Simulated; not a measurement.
# KHg3S2: from a guess to a relaxed structure

The task: take a trial cell of KHg3S2 to zero force and stress.

Program: an electronic-structure code. Level of theory: DFT PBE, scalar-relativistic, plane waves, PAW. These are calculated values, not measurements.

### 1 Starting point

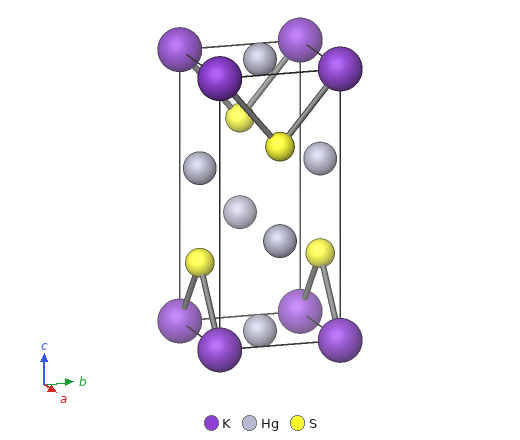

Start, viewed slightly off an axis; potassium purple, mercury light grey, sulfur yellow. Atoms on the faces are drawn again on the opposite ones.

Coordinates:

```cif
data_structure
_symmetry_space_group_name_H-M 'P 1'
_symmetry_Int_Tables_number 1
_cell_length_a 4.2275
_cell_length_b 4.2275
_cell_length_c 9.3136
_cell_angle_alpha 90.000
_cell_angle_beta 90.000
_cell_angle_gamma 90.000
_cell_volume 166.45
loop_
_atom_site_label
_atom_site_type_symbol
_atom_site_fract_x
_atom_site_fract_y
_atom_site_fract_z
_atom_site_occupancy
K1 K 0.00000 0.00000 0.00000 1
Hg1 Hg 0.00000 0.50000 0.38350 1
Hg2 Hg 0.50000 0.00000 0.61650 1
Hg3 Hg 0.50000 0.50000 0.00000 1
S1 S 0.00000 0.50000 0.73150 1
S2 S 0.50000 0.00000 0.26850 1
```

A structure generator made this guess: species swapped into a database cell of Ti2CuSb3 (P-4m2, No. 115), with S on the Ti sites, K on the Cu sites and Hg on the Sb sites. The dimensions are guesses.

### 2 Probe: one point on a coarse mesh

Contents of input.yaml:

```yaml
crystal:
  lattice:
    - [4.22750599, 0.0, 0.0]
    - [0.0, 4.22750599, 0.0]
    - [0.0, 0.0, 9.3135926]
  atoms:
    - { symbol: K, position: [0.0, 0.0, 0.0] }
    - { symbol: Hg, position: [0.0, 0.5, 0.38350001] }
    - { symbol: Hg, position: [0.5, 0.0, 0.61649999] }
    - { symbol: Hg, position: [0.5, 0.5, 0.0] }
    - { symbol: S, position: [0.0, 0.5, 0.73150003] }
    - { symbol: S, position: [0.5, 0.0, 0.26849997] }
basis:
  ecutwfc: 420
kpoints:
  mp_grid: { grid: [4, 4, 2] }
hamiltonian:
  xc: pbe
scf:
  occupations: { method: gaussian, width: 0.1 }
  lower_state_search: "off"
output:
  forces: true
  stress: true
  eigenvalues: true
```

Command:

```console
$ dft run input.yaml --threads 1 --pin off --max-ram 2560MiB --backend cpu --events-out ev --progress --plain --runs-dir out
```

The log of the run, shortened:

```text
[...]
SCF converged after 8 iterations
Free energy (F): -44781.559738 eV
[...]
E sigma→0 (E₀):  -44781.546577 eV
Entropy (-TS):   -0.026322 eV (-4.387 meV/atom)
Fermi energy:    7.630735 eV
[...]
--- Forces (eV/Å), atoms counted from 1 ---
  atom   1  K     -0.00000000    -0.00000000     0.00000000
  atom   2  Hg     0.00000000     0.00000000    -0.26480711
  atom   3  Hg    -0.00000000     0.00000000     0.26480711
  atom   4  Hg    -0.00000000     0.00000000     0.00000000
  atom   5  S     -0.00000000    -0.00000000    -0.88952132
  atom   6  S     -0.00000000     0.00000000     0.88952132
[...]
--- Stress (GPa, compression-positive) ---
        0.807157       0.000000       0.000000
        0.000000       0.807157       0.000000
        0.000000       0.000000      -4.976636
  P = ⅓ Tr σ = -1.1208 GPa (-11.208 kbar)
--- Band table (eV; the first three rows and the last of 12) ---
[...]
```

It took 3.7 s on 1 thread of INTEL XEON PLATINUM 8581C at 2.30GHz (Emerald Rapids), shared host; peak memory 0.43 GiB.

The probe gives pressure -1.1 GPa, largest force 0.89 eV/Å, gap on this mesh none (metal). A guess like this is first relaxed loosely on the coarse mesh.

### 3 Coarse relaxation

input.yaml: that of step 2 with these lines changed.

```diff
@@ -25 +25,6 @@
   eigenvalues: true
+relax:
+  adjacent_minimum: "off"
+  f_tol: 0.04
+  max_steps: 70
+  cell: { stress_tol: 0.4 }
```

Command:

```console
$ dft run input.yaml --threads 1 --pin off --max-ram 2560MiB --backend cpu --events-out ev --progress --plain --runs-dir out
```

The log of the run:

```text
Warning: RAYON_NUM_THREADS=1 ignored (pool sized by the plan → 1); use --threads N
Engine: dft, x86_64-unknown-linux-gnu
Pseudopotentials: kind: paw
Pseudopotential: K, paw, valence charge 9, recommended cutoff 420 eV (normal), K.paw
Pseudopotential: Hg, paw, valence charge 20, recommended cutoff 420 eV (normal), Hg.paw
Pseudopotential: S, paw, valence charge 6, recommended cutoff 420 eV (normal), S.paw
Functional definition: PBE
  parameter kappa = 0.804
  parameter beta = 0.06672455060314922
  exchange = pbe_x(kappa = kappa, mu = beta*pi^2/3)
  correlation = pbe_c(beta = beta)
Crystal: 6 atoms, lattice volume = 166.451 Å³
Basis set: ecut = 420 eV, 3179 PW (Γ), exchange–correlation on 60×60×128 points (8 copies of the dense FFT grid, shifted against one another)
Bands: 49, of which v1, the nominal top of the filled ones, is band 41 counted from 1 (40 counted from 0)
Symmetry: 8 space group operations
Space group: P-4m2 (ITA 115), of the structure as read, at distance tolerance 5.5e-5 Å
k-points: 12 of 32
Non-local potential: K, projectors of the file, l = 0: 3, l = 1: 2, l = 2: 2
Non-local potential: Hg, projectors of the file, l = 0: 3, l = 1: 2, l = 2: 2, l = 3: 1
Non-local potential: S, projectors of the file, l = 0: 2, l = 1: 2, l = 2: 2
PAW form: soft (Blöchl's): semilocal exchange-correlation on the pseudo side does not see the compensation charge
PAW one-centre angular grid: K, 110 points (default); XC on 64 Gauss nodes
PAW one-centre angular grid: Hg, 590 points (default); XC on 64 Gauss nodes
PAW one-centre angular grid: S, 110 points (default); XC on 64 Gauss nodes
Initial density: superposition of atomic densities (neutral atoms: chi_scale 0, normalization atom), corrected by the library's trained network
Initial wavefunctions: pseudopotential atomic-orbital guess
Functional: x = pbe(κ = 0.804, μ = 0.2195149727645171), c = pbe(β = 0.06672455060314922)
SCF iter   1: F=—  HF=-44781.558040 eV  |F-HF|=—  |Δ(HF+E_count)|=         —  Δρ=1.86e-3  dr2=1.38e-2  ethr=1.77e-3  ⟨swp⟩=7.6  Hψ=2250  notcnv=0  defer=14
preconditioner: auto → LDOS  [metal: Δε(μ)=0.062 eV  Ē_g=9.990 eV  σ=0.100 eV  W_gap=0.34  n_scr=38 (ndim 8)  ℏωp=21.3 eV  f_vac=0.018  D(μ)=5.16/eV (n_scr^D=38)  β→1.0]
SCF iter   2: F=—  HF=-44781.559738 eV  |F-HF|=—  |Δ(HF+E_count)|=   1.70e-3  Δρ=9.01e-4  dr2=2.39e-3  ethr=1.70e-5  ⟨swp⟩=2.1  Hψ=952  notcnv=0  defer=15
SCF iter   3: F=—  HF=-44781.559786 eV  |F-HF|=—  |Δ(HF+E_count)|=   4.77e-5  Δρ=6.82e-4  dr2=8.98e-4  ethr=2.95e-6  ⟨swp⟩=2.0  Hψ=1014  notcnv=0  defer=15
SCF iter   4: F=—  HF=-44781.559491 eV  |F-HF|=—  |Δ(HF+E_count)|=   2.95e-4  Δρ=1.19e-4  dr2=7.22e-5  ethr=1.11e-6  ⟨swp⟩=2.0  Hψ=1000  notcnv=0  defer=15
SCF iter   5: F=—  HF=-44781.559738 eV  |F-HF|=—  |Δ(HF+E_count)|=   2.47e-4  Δρ=3.90e-5  dr2=7.32e-6  ethr=8.92e-8  ⟨swp⟩=2.2  Hψ=757  notcnv=0  defer=15
SCF iter   6: F=—  HF=-44781.559738 eV  |F-HF|=—  |Δ(HF+E_count)|=   3.64e-7  Δρ=1.98e-5  dr2=8.40e-7  ethr=9.03e-9  ⟨swp⟩=2.0  Hψ=769  notcnv=0  defer=15
SCF iter   7: F=—  HF=-44781.559738 eV  |F-HF|=—  |Δ(HF+E_count)|=   1.15e-8  Δρ=8.73e-6  dr2=2.63e-7  ethr=1.04e-9  ⟨swp⟩=2.0  Hψ=973  notcnv=0  defer=15
SCF iter   8: F=-44781.559738 eV  HF=-44781.559738 eV  |F-HF|=1.32e-8  |Δ(HF+E_count)|=   4.81e-8  Δρ=2.47e-6  dr2=2.24e-8  ethr=1.23e-10  ⟨swp⟩=9.8  Hψ=2359  notcnv=0
SCF 1 converged in 8 iterations: F = -44781.559738 eV  dr2 = 2.24e-8
relax step   1: F+E_penalty+E_count = -44781.55973762 eV  Δ(F+E_penalty+E_count) = +0.000e0 eV  max|allowed force component| = 8.895e-1 eV/Å  Δτ_max = 0.0000 Å  P = -1.121 GPa  Ω = 166.451 Å³  (8 SCF iters, dr2 threshold 1.00e-7 eV, accepted)
Crystal: 6 atoms, lattice volume = 162.166 Å³
Basis set: ecut = 420 eV, 3173 PW (Γ), exchange–correlation on 60×60×128 points (8 copies of the dense FFT grid, shifted against one another)
Initial density: handed on by an earlier stage of this run
Initial wavefunctions: those handed on with the density
iter 1 solved again at ethr=1.32e-4 eV; its pass at ethr=3.10e-3 eV (dr2=1.07e-1 eV) is discarded
SCF iter   1: F=—  HF=-44782.126975 eV  |F-HF|=—  |Δ(HF+E_count)|=         —  Δρ=5.55e-3  dr2=1.07e-1  ethr=1.32e-4  ⟨swp⟩=1.8  Hψ=2967  notcnv=0
preconditioner: auto → LDOS  [insulator: Δε(μ)=0.136 eV  Ē_g=10.037 eV  σ=0.100 eV  W_gap=0.61  n_scr=38 (ndim 8)  ℏωp=21.6 eV  f_vac=0.012  D(μ)=2.22/eV (n_scr^D=8)  ε∞_Penn≈5.6  β→1.0]
SCF iter   2: F=—  HF=-44782.131014 eV  |F-HF|=—  |Δ(HF+E_count)|=   4.04e-3  Δρ=4.41e-3  dr2=1.03e-1  ethr=1.32e-4  ⟨swp⟩=2.2  Hψ=943  notcnv=0
SCF iter   3: F=—  HF=-44782.108648 eV  |F-HF|=—  |Δ(HF+E_count)|=   2.24e-2  Δρ=7.24e-4  dr2=9.65e-4  ethr=1.27e-4  ⟨swp⟩=2.0  Hψ=914  notcnv=0  defer=12
SCF iter   4: F=—  HF=-44782.108660 eV  |F-HF|=—  |Δ(HF+E_count)|=   1.14e-5  Δρ=2.25e-4  dr2=9.74e-5  ethr=1.19e-6  ⟨swp⟩=2.0  Hψ=943  notcnv=0  defer=12
SCF iter   5: F=—  HF=-44782.108784 eV  |F-HF|=—  |Δ(HF+E_count)|=   1.24e-4  Δρ=6.25e-5  dr2=5.10e-6  ethr=1.20e-7  ⟨swp⟩=2.0  Hψ=775  notcnv=0  defer=12
SCF iter   6: F=—  HF=-44782.108785 eV  |F-HF|=—  |Δ(HF+E_count)|=   1.34e-6  Δρ=1.96e-5  dr2=7.47e-7  ethr=7.41e-10  ⟨swp⟩=9.3  Hψ=2554  notcnv=0
SCF iter   7: F=-44782.108785 eV  HF=-44782.108785 eV  |F-HF|=2.33e-8  |Δ(HF+E_count)|=   4.06e-8  Δρ=5.55e-6  dr2=5.35e-8  ethr=7.41e-10  ⟨swp⟩=4.0  Hψ=1869  notcnv=0
SCF 2 converged in 7 iterations: F = -44782.108785 eV  dr2 = 5.35e-8
relax step   2: F+E_penalty+E_count = -44782.10878492 eV  Δ(F+E_penalty+E_count) = -5.490e-1 eV  max|allowed force component| = 7.581e-1 eV/Å  Δτ_max = 0.1676 Å  P = -1.237 GPa  Ω = 162.166 Å³  energy of the carried Pulay correction = +6.542e-4 eV  (7 SCF iters, dr2 threshold 6.00e-7 eV, accepted)
Crystal: 6 atoms, lattice volume = 155.778 Å³
Basis set: ecut = 420 eV, 3037 PW (Γ), exchange–correlation on 60×60×128 points (8 copies of the dense FFT grid, shifted against one another)
iter 1 solved again at ethr=1.80e-4 eV; its pass at ethr=3.10e-3 eV (dr2=1.46e-1 eV) is discarded
SCF iter   1: F=—  HF=-44782.463043 eV  |F-HF|=—  |Δ(HF+E_count)|=         —  Δρ=5.46e-3  dr2=1.45e-1  ethr=1.80e-4  ⟨swp⟩=1.9  Hψ=2645  notcnv=0
preconditioner: auto → Resta (q_TF=auto, 2.447 Å⁻¹)  ε∞=5.7  [insulator: Δε(μ)=0.119 eV  Ē_g=10.211 eV  σ=0.100 eV  W_gap=0.54  n_scr=38 (ndim 8)  ℏωp=22.1 eV  f_vac=0.004  D(μ)=2.61/eV (n_scr^D=16)  ε∞_Penn≈5.7]
SCF iter   2: F=—  HF=-44782.439433 eV  |F-HF|=—  |Δ(HF+E_count)|=   2.36e-2  Δρ=2.48e-3  dr2=2.76e-2  ethr=1.79e-4  ⟨swp⟩=2.0  Hψ=635  notcnv=0
SCF iter   3: F=—  HF=-44782.435297 eV  |F-HF|=—  |Δ(HF+E_count)|=   4.14e-3  Δρ=6.70e-4  dr2=1.20e-3  ethr=3.41e-5  ⟨swp⟩=2.0  Hψ=693  notcnv=0
SCF iter   4: F=—  HF=-44782.435410 eV  |F-HF|=—  |Δ(HF+E_count)|=   1.13e-4  Δρ=1.75e-4  dr2=7.22e-5  ethr=1.48e-6  ⟨swp⟩=2.0  Hψ=873  notcnv=0
SCF iter   5: F=—  HF=-44782.435636 eV  |F-HF|=—  |Δ(HF+E_count)|=   2.26e-4  Δρ=6.53e-5  dr2=6.04e-6  ethr=8.91e-8  ⟨swp⟩=2.2  Hψ=835  notcnv=0
SCF iter   6: F=-44782.435641 eV  HF=-44782.435640 eV  |F-HF|=1.79e-7  |Δ(HF+E_count)|=   4.33e-6  Δρ=1.28e-5  dr2=3.69e-7  ethr=7.41e-10  ⟨swp⟩=8.8  Hψ=2585  notcnv=0
SCF 3 converged in 6 iterations: F = -44782.435641 eV  dr2 = 3.69e-7
relax step   3: F+E_penalty+E_count = -44782.43564064 eV  Δ(F+E_penalty+E_count) = -3.269e-1 eV  max|allowed force component| = 2.190e-1 eV/Å  Δτ_max = 0.1948 Å  P = +0.037 GPa  Ω = 155.778 Å³  energy of the carried Pulay correction = +1.662e-3 eV  (6 SCF iters, dr2 threshold 6.00e-7 eV, accepted)
[... 13 lines left out ...]
relax step   4: F+E_penalty+E_count = -44782.48938405 eV  Δ(F+E_penalty+E_count) = -5.374e-2 eV  max|allowed force component| = 2.764e-1 eV/Å  Δτ_max = 0.0851 Å  P = +0.671 GPa  Ω = 154.772 Å³  energy of the carried Pulay correction = +1.824e-3 eV  (8 SCF iters, dr2 threshold 6.00e-7 eV, accepted)
[... 11 lines left out ...]
relax step   5: F+E_penalty+E_count = -44782.50883559 eV  Δ(F+E_penalty+E_count) = -1.945e-2 eV  max|allowed force component| = 8.976e-2 eV/Å  Δτ_max = 0.0492 Å  P = +0.090 GPa  Ω = 156.563 Å³  energy of the carried Pulay correction = +1.536e-3 eV  (6 SCF iters, dr2 threshold 6.00e-7 eV, accepted)
[... 12 lines left out ...]
relax step   6: F+E_penalty+E_count = -44782.51194049 eV  Δ(F+E_penalty+E_count) = -3.105e-3 eV  max|allowed force component| = 4.868e-3 eV/Å  Δτ_max = 0.0111 Å  P = -0.030 GPa  Ω = 156.562 Å³  energy of the carried Pulay correction = +1.536e-3 eV  (6 SCF iters, dr2 threshold 5.04e-7 eV, accepted)
Basis set: ecut = 420 eV, 3067 PW (Γ), exchange–correlation on 60×60×108 points (8 copies of the dense FFT grid, shifted against one another)
Initial wavefunctions: pseudopotential atomic-orbital guess (no wavefunctions were taken with the density)
iter 1 solved again at ethr=1.36e-7 eV; its pass at ethr=3.10e-3 eV (dr2=1.10e-4 eV) is discarded
SCF iter   1: F=—  HF=-44782.509272 eV  |F-HF|=—  |Δ(HF+E_count)|=         —  Δρ=2.90e-4  dr2=8.82e-6  ethr=1.36e-7  ⟨swp⟩=3.0  Hψ=3691  notcnv=0
preconditioner: auto → Kerker (q_TF=auto, 2.445 Å⁻¹)  [metal: Δε(μ)=0.029 eV  Ē_g=10.253 eV  σ=0.100 eV  W_gap=0.16  n_scr=38 (ndim 8)  ℏωp=22.0 eV  f_vac=0.010  D(μ)=3.84/eV (n_scr^D=20)]
SCF iter   2: F=—  HF=-44782.510275 eV  |F-HF|=—  |Δ(HF+E_count)|=   1.00e-3  Δρ=1.49e-4  dr2=2.33e-6  ethr=1.09e-8  ⟨swp⟩=2.7  Hψ=1011  notcnv=0
SCF iter   3: F=—  HF=-44782.510576 eV  |F-HF|=—  |Δ(HF+E_count)|=   3.02e-4  Δρ=7.02e-6  dr2=2.40e-8  ethr=2.88e-9  ⟨swp⟩=2.0  Hψ=857  notcnv=0
SCF iter   4: F=—  HF=-44782.510577 eV  |F-HF|=—  |Δ(HF+E_count)|=   2.34e-7  Δρ=1.81e-6  dr2=8.55e-9  ethr=2.96e-11  ⟨swp⟩=2.1  Hψ=1006  notcnv=0
iter 5 did not close the SCF: its close was put off for the readings that it lacked (scf_convergence_deferred on its scf_iter line)
SCF iter   5: F=-44782.510577 eV  HF=-44782.510577 eV  |F-HF|=9.82e-10  |Δ(HF+E_count)|=   8.62e-9  Δρ=5.61e-7  dr2=2.28e-9  ethr=1.06e-11  ⟨swp⟩=2.0  Hψ=659  notcnv=0
SCF iter   6: F=-44782.510577 eV  HF=-44782.510577 eV  |F-HF|=1.24e-10  |Δ(HF+E_count)|=  9.46e-11  Δρ=1.48e-7  dr2=1.75e-10  ethr=2.81e-12  ⟨swp⟩=2.9  Hψ=1830  notcnv=0
SCF 7 converged in 6 iterations: F = -44782.510577 eV  dr2 = 1.75e-10
relax step   7: F+E_penalty+E_count = -44782.51057671 eV  Δ(F+E_penalty+E_count) = +1.364e-3 eV  max|allowed force component| = 5.196e-3 eV/Å  Δτ_max = 0.0000 Å  P = -0.037 GPa  Ω = 156.562 Å³  stress off target by 5.08e-2 GPa  SCF on the basis re-selected at this cell (its energy is not comparable with the rows above)  (6 SCF iters)
basis re-selected at this cell: Δ(F+E_penalty+E_count) = +1.364e-3 eV, ΔP = -0.006 GPa vs the last step (what re-selecting the basis moved, of the pressure what is left beyond the Pulay correction that the steps carried, after the strain that the cell walked since its last selection, with what the two solves' SCF thresholds leave and, on support functions, any second-order correction that the steps lacked; it is no measure of the basis error at this ecutwfc). The dense FFT grid was sized anew with the basis: this SCF ran on 30×30×54 points, the steps before it on 30×30×64, so part of this shift can come from that change (see relax.cell in the input reference). This SCF's stress stands 5.08e-2 GPa from its target on what of the cell is left free (relax.cell.stress_tol is 4.00e-1 GPa) and its largest allowed force component is 5.20e-3 eV/Å (relax.f_tol is 4.00e-2 eV/Å): within both
SCF converged after 6 iterations
Free energy (F): -44782.510577 eV
Harris-Foulkes:  -44782.510577 eV  (|F-HF|=1.24e-10)
Internal energy: -44782.491370 eV  (E = F + TS)
E sigma→0 (E₀):  -44782.500973 eV
Entropy (-TS):   -0.019207 eV (-3.201 meV/atom)
Fermi energy:    8.702796 eV
--- Per-component energies (eV) ---
  E_band       = -1533.195959
  E_kinetic    = 2276.371525
  E_local      = -10196.532749  (includes V_loc(G=0)·N_el)
  E_nonlocal   = 289.851070
  E_hartree    = 4294.082614
  E_xc         = -987.677302
  E_vxc        = -1122.399119  (∫ρ·V_xc dr)
  E_paw        = -31818.334301  (= ΣΔE_a)
  E_vpaw       = -1368.654477  (= ΣTr[D̂ρ^β])
  E_aug_tail   = 0.002809  (compensation charges beyond the density's cutoff)
  E_ewald      = -8640.255036
  E_smearing   = -0.019207  (= −TS)
  E_closure    = 0.000000  (closes the sum)
  Σ components = -44782.510577   (vs F -44782.510577, Δ=0.00e0)
--- Forces (eV/Å), atoms counted from 1 ---
  atom   1  K     -0.00000000     0.00000000     0.00000000
  atom   2  Hg     0.00000000    -0.00000000    -0.00519558
  atom   3  Hg     0.00000000    -0.00000000     0.00519558
  atom   4  Hg    -0.00000000     0.00000000     0.00000000
  atom   5  S      0.00000000    -0.00000000     0.00098878
  atom   6  S      0.00000000    -0.00000000    -0.00098878
  max |Σ_I F_I| component: 1.27e-16 eV/Å
--- Stress (GPa, compression-positive) ---
       -0.050819       0.000000       0.000000
        0.000000      -0.050819      -0.000000
        0.000000      -0.000000      -0.008930
  P = ⅓ Tr σ = -0.0369 GPa (-0.369 kbar)
--- Band table (eV; the first three rows and the last of 12) ---
  k-point 0: bands = ["-105.8061", "-105.6030", "-105.6029", "-54.3037", "-54.3037", "-54.1636", "-54.1039", "-54.1030", "-54.0539", "-54.0539", "-54.0430", "-54.0430", "-21.5974", "-5.1744", "-5.1744", "-5.1397", "-3.6941", "-3.2843", "1.9805", "2.0717", "2.1807", "2.1807", "2.1953", "2.2760", "2.3003", "2.3742", "2.3742", "2.4126", "2.4608", "2.5752", "2.6662", "2.6662", "2.6854", "3.6714", "4.8970", "5.6731", "6.5077", "6.5077", "7.2976", "7.2976", "8.0696", "9.1881", "12.4295", "13.7400", "13.7400", "13.9338", "14.4759", "14.7681", "14.8367"]
  k-point 1: bands = ["-105.8061", "-105.6030", "-105.6029", "-54.3037", "-54.3037", "-54.1636", "-54.1039", "-54.1030", "-54.0539", "-54.0539", "-54.0430", "-54.0430", "-21.5974", "-5.1744", "-5.1744", "-5.1554", "-3.5631", "-3.3905", "1.8699", "1.9814", "2.0739", "2.1873", "2.1873", "2.2612", "2.3536", "2.3828", "2.4545", "2.4642", "2.4642", "2.5560", "2.5560", "2.5970", "2.6895", "4.2966", "4.4871", "6.5844", "6.5844", "6.8701", "7.2370", "7.2370", "7.2541", "8.2041", "12.5988", "13.5514", "13.5514", "14.1817", "14.2628", "15.2453", "15.2453"]
  k-point 2: bands = ["-105.8061", "-105.6029", "-105.6029", "-54.3037", "-54.3037", "-54.1636", "-54.1038", "-54.1031", "-54.0539", "-54.0539", "-54.0430", "-54.0430", "-21.5946", "-5.2651", "-5.1884", "-5.1201", "-3.5469", "-3.2564", "2.0434", "2.0629", "2.1174", "2.1556", "2.2037", "2.2441", "2.2857", "2.2914", "2.3627", "2.4599", "2.5109", "2.5800", "2.6350", "2.6517", "2.6904", "4.1324", "4.4266", "4.7071", "6.9289", "6.9578", "7.5199", "7.7283", "8.7086", "9.5454", "11.8391", "12.0597", "12.8425", "13.1271", "13.9190", "13.9871", "14.4957"]
  k-point 11: bands = ["-105.8061", "-105.6029", "-105.6029", "-54.3038", "-54.3038", "-54.1636", "-54.1034", "-54.1034", "-54.0545", "-54.0534", "-54.0437", "-54.0425", "-21.5891", "-5.2806", "-5.2806", "-5.0625", "-3.2906", "-3.2906", "2.0260", "2.1805", "2.2128", "2.2536", "2.2536", "2.2706", "2.3039", "2.3039", "2.3389", "2.4833", "2.5769", "2.6859", "2.6859", "2.7455", "2.7455", "4.9240", "5.1963", "5.1963", "5.2921", "5.4629", "6.4842", "7.7081", "8.0374", "8.0374", "11.0758", "11.0758", "13.1347", "13.7470", "14.3938", "14.5280", "16.0680"]
--- Relaxed structure (6 steps of the walk, 6 accepted, 1 SCFs on fresh bases) ---
  F+E_penalty+E_count = -44782.51057671 eV   max|allowed force component| = 5.196e-3 eV/Å   (the final SCF, on the basis selected at the relaxed cell)
  cell:  # Å, volume = 156.5615 Å³
    - [4.411627772975064, 2.960234707337431e-34, 3.1322549401280044e-17]
    - [-2.960234707337431e-34, 4.411627772975064, 2.5161995012368164e-33]
    - [6.900651708287615e-17, 5.54342373737072e-33, 8.044283526143335]
  atoms:
    - { symbol: K, position: [-3.3313643438105836e-33, 7.355576542601714e-34, 1.8610830690065962e-34] }
    - { symbol: Hg, position: [1.0837928524036877e-18, 0.5, 0.365775957050507] }
    - { symbol: Hg, position: [0.5, -7.393540808628048e-34, 0.6342240429494931] }
    - { symbol: Hg, position: [0.5, 0.5, 3.851859888774472e-34] }
    - { symbol: S, position: [2.5997104253536366e-18, 0.5, 0.6889850741852201] }
    - { symbol: S, position: [0.5, -1.1038110347155865e-33, 0.3110149258147798] }
```

It took 31 s on 1 thread of INTEL XEON PLATINUM 8581C at 2.30GHz (Emerald Rapids), shared host; peak memory 0.46 GiB.

The steps of the relaxation:

```csv
step,energy from step 1 (eV/cell),largest force component (eV/Å),pressure (GPa),volume (Å³)
1,0.0000,0.8895,-1.12,166.45
2,-0.5490,0.7581,-1.24,162.17
3,-0.8759,0.2190,0.04,155.78
4,-0.9296,0.2764,0.67,154.77
5,-0.9491,0.0898,0.09,156.56
6,-0.9522,0.0049,-0.03,156.56
7,-0.9508,0.0052,-0.04,156.56
```

Step 1 is the start. Step 7 repeats the geometry before it on a plane-wave basis chosen anew for that cell, so its energy need not be comparable with the rows above.

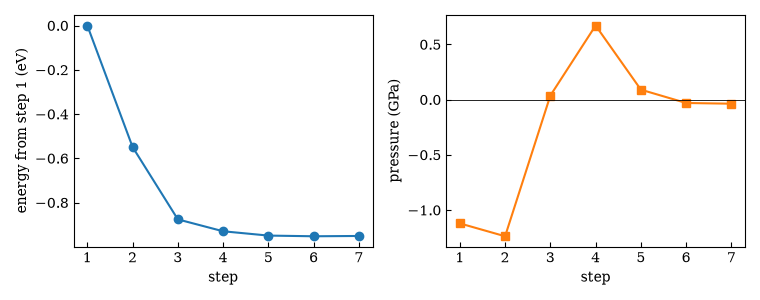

Energy and pressure along the relaxation.

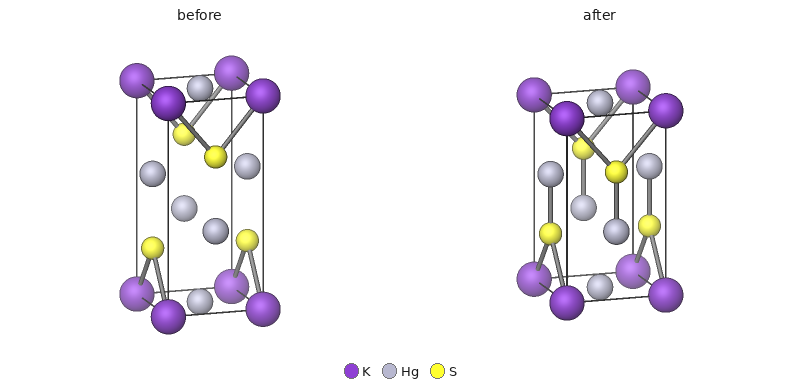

Before and after, at one scale.

|  | before | after | change |
| --- | --- | --- | --- |
| a (Å) | 4.228 | 4.412 | +4.4 % |
| b (Å) | 4.228 | 4.412 | +4.4 % |
| c (Å) | 9.314 | 8.044 | -13.6 % |
| volume (Å³/atom) | 27.74 | 26.09 | -5.9 % |
| shortest distance (Å) | 2.989 | 2.600 | -13.0 % |
| space group (0.01 Å) | P-4m2 | P-4m2 | same |

The run keeps the 8 symmetry operations of the start, so it could not have lowered the symmetry.

(Part 1 of 3 ends here.)
